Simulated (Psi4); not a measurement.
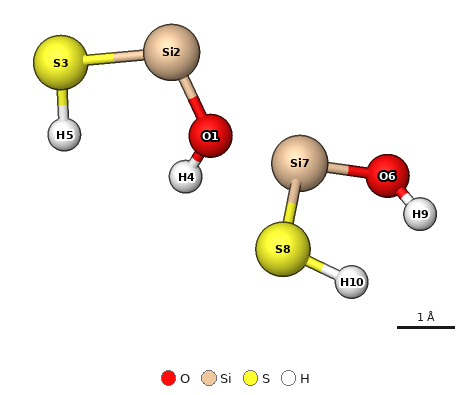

Fig. 1: The structure (ball-and-stick view, seen at a tilt; atoms are numbered from 1 in the order of the input). Bond lengths as drawn: H–O 0.96 Å, H–S 1.35 Å, O–Si 1.65 Å and S–Si 2.18 Å.

## Si$_{2}$H$_{4}$S$_{2}$O$_{2}$: interaction calculation (part 1 of 2)

- system: Si$_{2}$H$_{4}$S$_{2}$O$_{2}$, SMILES O[Si]S.O[Si]S
- method: r2SCAN/aug-cc-pVDZ, RKS (Psi4 1.11)

The program's output:
```
Psi4 1.11 release

  //>>>>>>>>>>>>>>>>>>>>>>>>>>>>>>>>>>>//
  //   ManyBody Setup: N-Body Levels 2 //
  //<<<<<<<<<<<<<<<<<<<<<<<<<<<<<<<<<<<//

    Model chemistry "(auto)" (§A):          3
        Number of 1-body computations:      2 (nocp: 0, cp: 2, vmfc_compute: 0)
        Number of 2-body computations:      1 (nocp: 0, cp: 1, vmfc_compute: 0)

    -----------------------------------------------------------------------
                               Psi4 1.11 release

    h
    h
    h

    -----------------------------------------------------------------------

    Memory:     1.5 GiB
    Threads:    1
                ecpint, einsums, f̶o̶r̶t̶e̶, gauxc, gcp, g̶d̶m̶a̶, geometric, g̶p̶u̶_̶d̶f̶c̶c̶,
                i̶n̶t̶e̶g̶r̶a̶t̶o̶r̶x̶x̶, i̶p̶i̶, libefp, m̶d̶i̶, m̶p̶2̶d̶, m̶r̶c̶c̶, ooo,
                o̶p̶e̶n̶f̶e̶r̶m̶i̶o̶n̶p̶s̶i̶4̶, pcmsolver, p̶s̶i̶4̶f̶o̶c̶k̶c̶i̶, p̶s̶i̶x̶a̶s̶,
                p̶y̶e̶i̶n̶s̶u̶m̶s̶, r̶e̶s̶p̶, s̶i̶m̶i̶n̶t̶, s̶n̶s̶m̶p̶2̶,
                v̶2̶r̶d̶m̶_̶c̶a̶s̶s̶c̶f̶

   => Loading Basis Set <=

    Name: AUG-CC-PVDZ
    Role: ORBITAL
    Keyword: BASIS

         ---------------------------------------------------------
                                   SCF
                              RKS Reference
                        1 Threads,   1525 MiB Core
         ---------------------------------------------------------

  ==> Geometry <==

    Molecular point group: c1
    Full point group: C1

    Geometry (in Bohr), charge = 0, multiplicity = 1:

       Center              X                  Y                   Z               Mass
    ------------   -----------------  -----------------  -----------------  -----------------
      Gh(O)          -2.276477474294    -1.217323775497    -0.599988044833    15.994914619570
      Gh(SI)         -1.826911629048     1.825513231715    -0.134548500133    27.976926534650
      Gh(S)           2.187811524488     2.141664412504     0.696553049844    31.972071174400
      Gh(H)          -0.943653638009    -2.444133976145    -0.489250093881     1.007825032230
      Gh(H)           2.859231216863    -0.305719892577     0.527233589003     1.007825032230
         O           -5.742291880167    -6.345624740242     5.743690277500    15.994914619570
         SI          -3.349634043680    -4.745650321601     4.563461825846    27.976926534650
         S           -2.933818707034    -6.213230527893     0.744816655088    31.972071174400
         H           -6.643351091308    -7.613914429343     4.809201811200     1.007825032230
         H           -4.813812742946    -7.926305055143     0.732042106480     1.007825032230

  Running in c1 symmetry.

  Rotational constants: A =      0.08341  B =      0.01171  C =      0.01129 [cm^-1]
  Rotational constants: A =   2500.51293  B =    350.99627  C =    338.59502 [MHz]
  Nuclear repulsion =  133.931316862324195

  Charge       = 0
  Multiplicity = 1
  Electrons    = 40
  Nalpha       = 20
  Nbeta        = 20

  ==> Algorithm <==

  SCF Algorithm Type is DF.
  DIIS enabled.
  MOM disabled.
  Fractional occupation disabled.
  Guess Type is SAD.
  Energy threshold   = 1.00e-06
  Density threshold  = 1.00e-06
  Integral threshold = 1.00e-12

  ==> Primary Basis <==

  Basis Set: AUG-CC-PVDZ
    Blend: AUG-CC-PVDZ
    Number of shells: 82
    Number of basis functions: 190
    Number of Cartesian functions: 202
    Spherical Harmonics?: true
    Max angular momentum: 2

  ==> DFT Potential <==

   => LibXC <=

    Version 7.1.2

   => Composite Functional: R2SCAN <=

    r2SCAN Meta-GGA XC Functional  (0.1021/acs.jpclett.0c02405)

    Deriv               =              1
    GGA                 =           TRUE
    Meta                =           TRUE

    Exchange Hybrid     =          FALSE
    MP2 Hybrid          =          FALSE

   => Exchange Functionals <=

    1.0000   XC_MGGA_X_R2SCAN

   => Correlation Functionals <=

    1.0000   XC_MGGA_C_R2SCAN

   => LibXC Density Thresholds  <==

    XC_MGGA_C_R2SCAN:  1.00E-15
    XC_MGGA_X_R2SCAN:  1.00E-11

   => Molecular Quadrature <=

    Radial Scheme          =       TREUTLER
    Pruning Scheme         =           NONE
    Nuclear Scheme         =       TREUTLER

    Blocking Scheme        =         OCTREE
    BS radius alpha        =              1
    Pruning alpha          =              1
    Radial Points          =             75
    Spherical Points       =            302
    Total Points           =         217532
    Total Blocks           =           1680
    Max Points             =            256
    Max Functions          =            190
    Weights Tolerance      =       1.00E-15

   => Loading Basis Set <=

    Name: (AUG-CC-PVDZ AUX)
    Role: JKFIT
    Keyword: DF_BASIS_SCF

  ==> Integral Setup <==

  DFHelper Memory: AOs need 0.222 GiB; user supplied 0.222 GiB.
  SCF_SUBTYPE=INCORE selected. In-core MEM_DF algorithm will be used.
  Using in-core AOs.

  ==> MemDFJK: Density-Fitted J/K Matrices <==

    J tasked:                   Yes
    K tasked:                    No
    wK tasked:                   No
    Memory [MiB]:               227
    Algorithm:                 Core
    Schwarz Cutoff:           1E-12
    Mask sparsity (%):       3.3407
    Fitting Condition:        1E-10

   => Auxiliary Basis Set <=

  Basis Set: (AUG-CC-PVDZ AUX)
    Blend: AUG-CC-PVDZ-JKFIT
    Number of shells: 264
    Number of basis functions: 812
    Number of Cartesian functions: 942
    Spherical Harmonics?: true
    Max angular momentum: 3

  Cached 33.3% of DFT collocation blocks in 0.791 [GiB].

  Minimum eigenvalue in the overlap matrix is 4.6176513954E-04.
  Reciprocal condition number of the overlap matrix is 4.9199276673E-05.
    Using symmetric orthogonalization.

  ==> Pre-Iterations <==

  SCF Guess: Superposition of Atomic Densities via on-the-fly atomic UHF (no occupation information).

   -------------------------
    Irrep   Nso     Nmo
   -------------------------
     A        190     190
   -------------------------
    Total     190     190
   -------------------------

  ==> Iterations <==

                           Total Energy        Delta E     RMS |[F,P]|

   @DF-RKS iter SAD:  -763.65494281626354   -7.63655e+02   0.00000e+00
   @DF-RKS iter   1:  -763.82238006229386   -1.67437e-01   4.09806e-03 DIIS/ADIIS
   @DF-RKS iter   2:  -762.49344869055733    1.32893e+00   9.30552e-03 DIIS/ADIIS
   @DF-RKS iter   3:  -764.02589666506879   -1.53245e+00   1.37521e-03 DIIS/ADIIS
   @DF-RKS iter   4:  -764.06125581427523   -3.53591e-02   6.99550e-04 DIIS/ADIIS
   @DF-RKS iter   5:  -764.07271017352991   -1.14544e-02   2.17163e-04 DIIS/ADIIS
   @DF-RKS iter   6:  -764.07388313198305   -1.17296e-03   6.19213e-05 DIIS
   @DF-RKS iter   7:  -764.07398619282560   -1.03061e-04   1.56531e-05 DIIS
   @DF-RKS iter   8:  -764.07399231126124   -6.11844e-06   2.79454e-06 DIIS
   @DF-RKS iter   9:  -764.07399251187690   -2.00616e-07   6.56105e-07 DIIS
  Energy and wave function converged.

  ==> Post-Iterations <==

   Electrons on quadrature grid:
      Ntotal   =   40.0000217996 ; deviation = 2.180e-05

    Orbital Energies [Eh]
    ---------------------

    Doubly Occupied:

       1A    -88.565707     2A    -65.895903     3A    -19.007113
       4A     -7.866348     5A     -5.812760     6A     -5.807586
       7A     -5.805686     8A     -5.252907     9A     -3.597594
      10A     -3.595753    11A     -3.591095    12A     -1.000330
      13A     -0.705653    14A     -0.546250    15A     -0.432171
      16A     -0.385772    17A     -0.347123    18A     -0.310021
      19A     -0.262010    20A     -0.231486

    Virtual:

      21A     -0.091731    22A     -0.028093    23A     -0.022006
      24A      0.005933    25A      0.026774    26A      0.041827
      27A      0.047987    28A      0.051917    29A      0.056465
      30A      0.059943    31A      0.064553    32A      0.070226
      33A      0.079078    34A      0.085144    35A      0.095170
      36A      0.097540    37A      0.111609    38A      0.115774
      39A      0.130063    40A      0.137123    41A      0.139316
      42A      0.146685    43A      0.149360    44A      0.152687
      45A      0.162163    46A      0.168515    47A      0.169679
      48A      0.179546    49A      0.191143    50A      0.204411
      51A      0.218561    52A      0.229071    53A      0.235166
      54A      0.243830    55A      0.255467    56A      0.266222
      57A      0.276643    58A      0.290857    59A      0.297492
      60A      0.307589    61A      0.321185    62A      0.329995
      63A      0.333335    64A      0.337642    65A      0.354788
      66A      0.358993    67A      0.370265    68A      0.372884
      69A      0.380474    70A      0.389139    71A      0.403803
      72A      0.412744    73A      0.422245    74A      0.433319
      75A      0.439975    76A      0.453277    77A      0.460194
      78A      0.469863    79A      0.471948    80A      0.484753
      81A      0.495116    82A      0.517299    83A      0.536349
      84A      0.542724    85A      0.559688    86A      0.563575
      87A      0.583414    88A      0.590313    89A      0.602973
      90A      0.613281    91A      0.619940    92A      0.635936
      93A      0.652939    94A      0.660213    95A      0.664134
      96A      0.682353    97A      0.696406    98A      0.710695
      99A      0.739242   100A      0.758874   101A      0.775703
     102A      0.787059   103A      0.805824   104A      0.822844
     105A      0.848213   106A      0.849081   107A      0.869407
     108A      0.918372   109A      0.945363   110A      0.954614
     111A      0.987044   112A      1.014173   113A      1.024518
     114A      1.055182   115A      1.063620   116A      1.067334
     117A      1.097980   118A      1.118015   119A      1.122871
     120A      1.145268   121A      1.151295   122A      1.160178
     123A      1.183562   124A      1.193349   125A      1.220235
     126A      1.240913   127A      1.256441   128A      1.297398
     129A      1.323979   130A      1.348331   131A      1.367942
     132A      1.373365   133A      1.426620   134A      1.446413
     135A      1.460641   136A      1.531368   137A      1.628079
     138A      1.651486   139A      1.711001   140A      1.720612
     141A      1.750080   142A      1.785989   143A      1.813888
     144A      1.839812   145A      1.885574   146A      1.949230
     147A      2.045043   148A      2.052668   149A      2.059055
     150A      2.080208   151A      2.119080   152A      2.126469
     153A      2.156597   154A      2.182153   155A      2.248425
     156A      2.327796   157A      2.396094   158A      2.414398
     159A      2.466485   160A      2.511169   161A      2.530696
     162A      2.660950   163A      2.762948   164A      3.194686
     165A      3.285414   166A      3.327736   167A      3.331858
     168A      3.400245   169A      3.735753   170A      3.865166
     171A      4.137171   172A      4.557600   173A      4.984174
     174A      5.036661   175A      5.125495   176A      5.247720
     177A      5.441846   178A      5.722063   179A      6.256273
     180A      6.758236   181A      6.991787   182A     13.887111
     183A     14.158362   184A     14.681147   185A     20.384605
     186A     20.652433   187A     20.949300   188A     33.660888
     189A    103.615067   190A    137.917095

    Final Occupation by Irrep:
              A
    DOCC [    20 ]
    NA   [    20 ]
    NB   [    20 ]

  @DF-RKS Final Energy:  -764.07399251187690

   => Energetics <=

    Nuclear Repulsion Energy =            133.9313168623241950
    One-Electron Energy =               -1322.4033752153982277
    Two-Electron Energy =                 480.2282768878772572
    DFT Exchange-Correlation Energy =     -55.8302110466800130
    Empirical Dispersion Energy =           0.0000000000000000
    VV10 Nonlocal Energy =                  0.0000000000000000
    Total Energy =                       -764.0739925118768952

Computation Completed

Properties will be evaluated at   0.000000,   0.000000,   0.000000 [a0]

Properties computed using the SCF density matrix

 Multipole Moments:

 ------------------------------------------------------------------------------------
     Multipole            Electronic (a.u.)      Nuclear  (a.u.)        Total (a.u.)
 ------------------------------------------------------------------------------------

 L = 1.  Multiply by 2.5417464519 to convert [e a0] to [Debye]
 Dipole X            :        150.6992921         -151.2314748           -0.5321827
 Dipole Y            :        231.6042846         -232.1560104           -0.5517257
 Dipole Z            :       -127.4398500          127.2962982           -0.1435518
 Magnitude           :                                                    0.7798890

 ------------------------------------------------------------------------------------

	total time  =         64 seconds =       1.07 minutes

    Psi4 run time: 0:01:04.22

    -----------------------------------------------------------------------
                               Psi4 1.11 release

    h
    h
    h

    -----------------------------------------------------------------------
```

Run time: the Psi4 run behind this (10 atoms in its input) needed 3.3 min of wall time on one thread of AMD EPYC 7R43 (Zen 3). Command: `psi4 -n 1 h4o2s2si2.dat h4o2s2si2.out`. The host was shared with other jobs.
